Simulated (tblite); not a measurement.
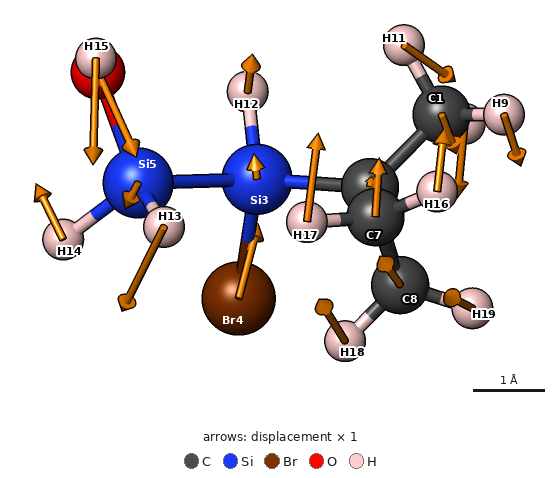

This is a relaxation of C₄H₁₁BrOSi₂. The starting structure is drawn; orange arrows show the displacements, at their true length. The two geometries are superimposed by the best rigid fit.

Style: ball-and-stick. Shown at a tilt.

Theory: GFN2-xTB geometry optimisation, gas phase (tblite). 

Q: What did the optimiser do to the structure, and how much energy did it gain?

A: After 172 geometry steps the energy has fallen by 80.9 kJ/mol. The largest move after the best rigid fit is that of an H atom, 1.92 Å. Largest moves by element: H 1.92 Å, O 1.61 Å, Br 1.20 Å, C 0.87 Å, Si 0.50 Å. Among the contacts that change: O–Si 1.709 → 1.628 Å, Si–Si 2.229 → 2.298 Å, C–Si 1.835 → 1.891 Å, C–H 1.128 → 1.081 Å. Among the angles between lasting bonds that change: Si–O–H 111.5° → 122.2°, Si–Si–H 107.0° → 117.7°, Si–Si–O 110.5° → 99.9°. Among other motions, torsion angles change about C–Si by about 55°, O–Si by about 55°, Si–Si by about 45°.

Run time: the GFN2-xTB geometry optimisation behind this (19 atoms in its input) took 3.2 s of wall time on one thread of Arm Neoverse N1, with a peak memory of 0.18 GiB. The host was shared with other jobs.
